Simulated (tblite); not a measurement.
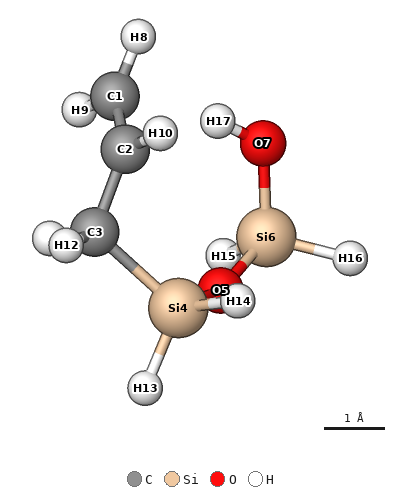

**Figure 1.** The input geometry (ball-and-stick view, seen at a tilt; atoms are numbered from 1 in the order of the input).

**Relaxed scan of C$_{3}$H$_{10}$O$_{2}$Si$_{2}$**

C$_{3}$H$_{10}$O$_{2}$Si$_{2}$, SMILES C=CC[SiH2]O[SiH2]O, computed with GFN2-xTB relaxed scan under a harmonic restraint, gas phase (tblite 0.8.0).

### The input
```
{"job": {"xc": "GFN2-xTB", "basis": "xTB", "coordinate": [["d", [3, 2], 1], ["d", [3, 0], -1]], "kind": "drive"}, "charge": 0, "multiplicity": 1}
C     -1.683198     0.544250    -1.041790
C     -1.628765     0.374590     0.272443
C     -1.246980    -0.886445     0.951460
Si     0.501315    -0.769426     1.735047
O      1.582248    -0.470556     0.581311
Si     2.239267     0.336032    -0.678706
O      1.196592     1.399700    -1.298477
H     -1.973930     1.482479    -1.485964
H     -1.500057    -0.272235    -1.722971
H     -1.841217     1.209695     0.928690
H     -1.273915    -1.714455     0.241904
H     -1.962199    -1.104588     1.744906
H      0.887073    -2.060847     2.298050
H      0.531269     0.321694     2.710128
H      2.574844    -0.728409    -1.618297
H      3.343085     1.127947    -0.164960
H      0.247570     1.222603    -1.299084
```

The first line tells a small driver script what to run in tblite; the rest is the geometry in Å.

Run as:
```bash
OMP_NUM_THREADS=1 python <driver script> task.json out
```

### Log
```
point  coordinate     E/eV
  0     -1.706     -632.48220
  1     -1.558     -632.44569
  2     -1.410     -632.38975
  3     -1.265     -632.31281
  4     -1.125     -632.20616
  5     -0.970     -632.12195
  6     -0.835     -631.97553
  7     -0.701     -631.77549
  8     -0.565     -631.52058
  9     -0.423     -631.21823
 10     -0.213     -630.79854
 11      0.002     -630.69934
```

### Summary

| quantity | value |
| --- | --- |
| outcome | converged |
| hardware | 1 CPU thread, shared host |
| wall time | 6.1 s |
| peak memory | 0.19 GiB |

Hardware: one thread of Intel Xeon Platinum 8175M. The machine was shared with other jobs.
